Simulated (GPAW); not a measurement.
# Ir/1 ML Fe on Ir(001), 2 substrate layers: one coupling from two orders, and a test

Aim: get Heisenberg couplings of Ir/1 ML Fe on Ir(001), 2 substrate layers from the energies of collinear orders, with pencil and paper, and test them on an order left out of the fit.

Program: GPAW 26.7.0. Level of theory: PBE; plane waves with GPAW's PAW setups, scalar-relativistic. Results are calculated unless marked as measured.

**1. Set-up**

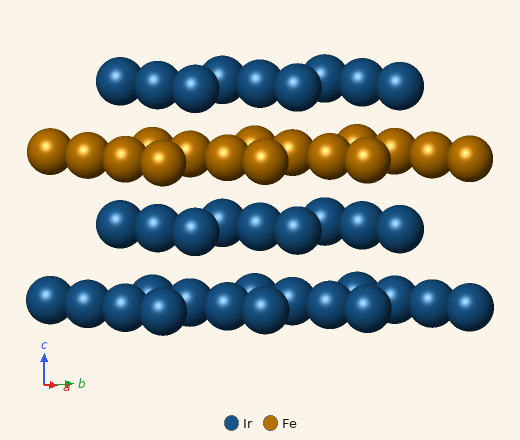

Start, viewed from the side, with the c axis up; iridium blue, iron orange. 3×3×1 cells are drawn. Some periodic images of atoms are drawn too.

The cell holds 4 atoms: 3 Ir and 1 Fe. Its edges and angles: a = 2.709 Å, b = 2.709 Å, c = 19.474 Å, α = 90.0°, β = 90.0°, γ = 90.0°. pseudomorphic film on the substrate's lattice, hard-sphere layer spacings, unrelaxed, 14 A of vacuum. Vacuum lies along c.

**2. The parallel order**

All energies count from this run.

The input, order1.py:

```python
import json
import numpy as np
from ase import Atoms
from ase.parallel import paropen, parprint
from gpaw import GPAW

atoms = Atoms(['Ir', 'Ir', 'Fe', 'Ir'],
    cell=[[2.709068, 0.0, 0.0],
         [0.0, 2.709068, 0.0],
         [0.0, 0.0, 19.474399]],
    scaled_positions=[[0.0, 0.0, 0.359446],
         [0.5, 0.5, 0.457811],
         [0.0, 0.0, 0.549183],
         [0.5, 0.5, 0.640554]],
    pbc=True,
    magmoms=[0.0, 0.0, 2.8, 0.0])
atoms.calc = GPAW(mode={'name': 'pw', 'ecut': 550},
    xc='PBE',
    kpts={'size': (10, 10, 1), 'gamma': True},
    occupations={'name': 'fermi-dirac', 'width': 0.05},
    convergence={'density': 1e-05, 'energy': 1e-05},
    maxiter=200,
    symmetry={'tolerance': 1e-4},
    txt='order1.txt')
e = atoms.get_potential_energy(force_consistent=True)
res = {'free_energy': e, 'energy_sigma0': atoms.get_potential_energy(), 'fermi_energy': atoms.calc.get_fermi_level()}
res['moments'] = atoms.get_magnetic_moments().tolist()
res['total'] = atoms.get_magnetic_moment()
parprint('site moments (muB):', np.round(res['moments'], 3))
parprint(f"total moment: {res['total']:.3f} muB")
parprint(f'free energy: {e:.6f} eV')
atoms.calc.write('order1.gpw')
with paropen('results.json', 'w') as f:
    json.dump(res, f)
```

On the command line:

```sh
> OMP_NUM_THREADS=1 mpirun -n 4 gpaw python order1.py > order1.log
```

Log:

```text
site moments (muB): [-0.014  0.034  2.363  0.186]
total moment: 2.664 muB
free energy: -34.737755 eV

--- order1.txt ---
Input parameters:
  mode=PW(ecut=550),
  convergence={'density': 1e-05, 'energy': 1e-05},
  kpts=MonkhorstPack(size=(10, 10, 1), gamma=True),
  maxiter=200,
  occupations=Occupations(name='fermi-dirac', width=0.05),
  symmetry=Symmetry(tolerance=0.0001),
  xc=XC(name='PBE')

[...]
|         21 |        -0.058 |     1.000 |         0.752 |     1.000 |
[...]
|         31 |         2.618 |     0.000 |         3.275 |     0.000 |
|         32 |         2.775 |     0.000 |         3.370 |     0.000 |
|         33 |         3.964 |     0.000 |         4.064 |     0.000 |
|        ... |               |           |               |           |
|         37 |        10.417 |     0.000 |        10.494 |     0.000 |

No gap
No difference between direct/indirect transitions

[key lines of the parts left out:]
Free energy:     -34.737755
Converged in 22 steps
dipole moment: (-16.425798, -16.425798, 0.022767)  # |e|*Ang
Fermi level: 1.791
```

The job ended after 58 s (4 MPI ranks of Arm Neoverse V1, shared host; peak memory 0.99 GiB).

Spin moment in the augmentation sphere by atom:

```
atom  spin moment in the augmentation sphere (μB)
 Ir1                                        -0.01
 Ir2                                         0.03
 Fe3                                         2.36
 Ir4                                         0.19
```

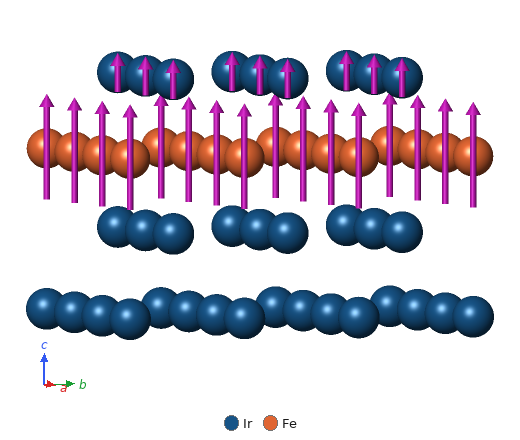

Spin moment in the augmentation sphere as arrows, the longest 2.36 μB. Up and down stand for the sign. Arrows give size and sign along the axis of quantisation, drawn up and down the page. Each arrow also spans its atom, so small moments look longer than they are. 3×3×1 cells are drawn. Some periodic images of atoms are drawn too.

This step gave:

| Property | Result |
| --- | --- |
| magnetization | 2.664 μB |
| final state | ferromagnetic |

After 22 cycles the largest moment stands at 2.36 μB.

**3. The orders used for the fit**

The other orders were run with the same settings, on meshes that hold the same points. Free energies (smearing 0.05 eV, its entropy term included) are divided by the number of Fe atoms; q is in fractions of the reciprocal vectors of the first run's cell.

```
              order  atoms     mesh  free energy (eV)  eV per Fe  largest moment (μB)
                F +      4  10×10×1          -34.7378   -34.7378                 2.36
AF q=(1/2,1/2,0) +-      8   5×10×1          -69.5193   -34.7596                 2.39
```

**4. Counting neighbours**

With E = −Σ J e_i·e_j over ordered pairs of unit vectors, turning a neighbour from parallel to opposed costs 2J a Fe atom. So an order lies 2 Σ n J over the parallel one, n being the opposed neighbours in each shell.

```csv
shell,distance (Å),neighbours,"opposed in AF q=(1/2,1/2,0) +-","opposed in AF q=(0,1/2,0) +-"
J1,2.71,4,4,2
J2,3.83,4,0,4
```

Only J1 is kept.

**5. Solving**

```
2 × 4 × J1 = -21.90 meV    (AF q=(1/2,1/2,0) +-)
J1 = -2.74 meV
```

**6. The test**

The couplings now give the orders that were left out:

```
2 × 2 × (-2.74) = -10.96 meV    (AF q=(0,1/2,0) +-)
```

The runs themselves:

```
            order  atoms    mesh  free energy (eV)  eV per Fe  largest moment (μB)  over the parallel order (meV)  foretold (meV)
AF q=(0,1/2,0) +-      8  10×5×1          -69.5128   -34.7564                 2.38                         -18.65          -10.96
```

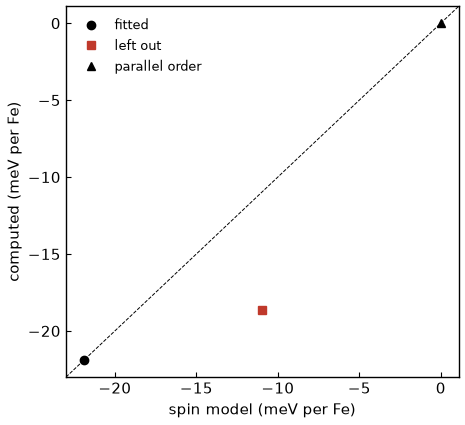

Computed energies of the orders against the model; the dashed line marks agreement.

**7. One more shell**

The miss asks for the next shell, which takes one more order into the fit and leaves none for a test.

```
2 × 4 × J1 = -21.90 meV    (AF q=(1/2,1/2,0) +-)
2 × 2 × J1 + 2 × 4 × J2 = -18.65 meV    (AF q=(0,1/2,0) +-)
J1 = -2.74 meV
J2 = -0.96 meV
```

**8. Summary of results**

```
J1 (Fe–Fe at 2.71 Å)                : -2.74 meV
largest miss on the orders left out : 7.7 meV
J1 with 2 shells                    : -2.74 meV
J2 with 2 shells                    : -0.96 meV
```

What this shows: The model misses the order left out by 7.7 meV, 35 % of the span of the orders, so it fails: these couplings alone don't describe the crystal. With the next shell added the couplings are J1 = -2.74 and J2 = -0.96 meV, untested. The first dropped shell that the test feels is J2 at 3.83 Å. The site moments spread by 1.3 % over the orders. In a metal couplings reach far, and the mesh was not tested. The couplings are effective ones: further shells with opposed neighbours are folded into them or show in the miss. No mean-field temperature is given: it needs a model that holds, an unfrustrated order and couplings in all three dimensions.

[Logs and program files are shortened in this print: banners, set-up blocks, solver, clock and traceback lines can be left out without a mark of their own.]

[Logs are printed without paths, hosts, clocks, repeated set-up lines and the standing remarks that a program may print on its own settings, such as how far it seeks lower states.]

[Hosts, paths, dates, database ids (printed as entryN), source tags and the programs' standing remarks are cut or masked in the printed files.]

[Where a cell is said to come from a database of computed structures, the database is the Materials Project.]
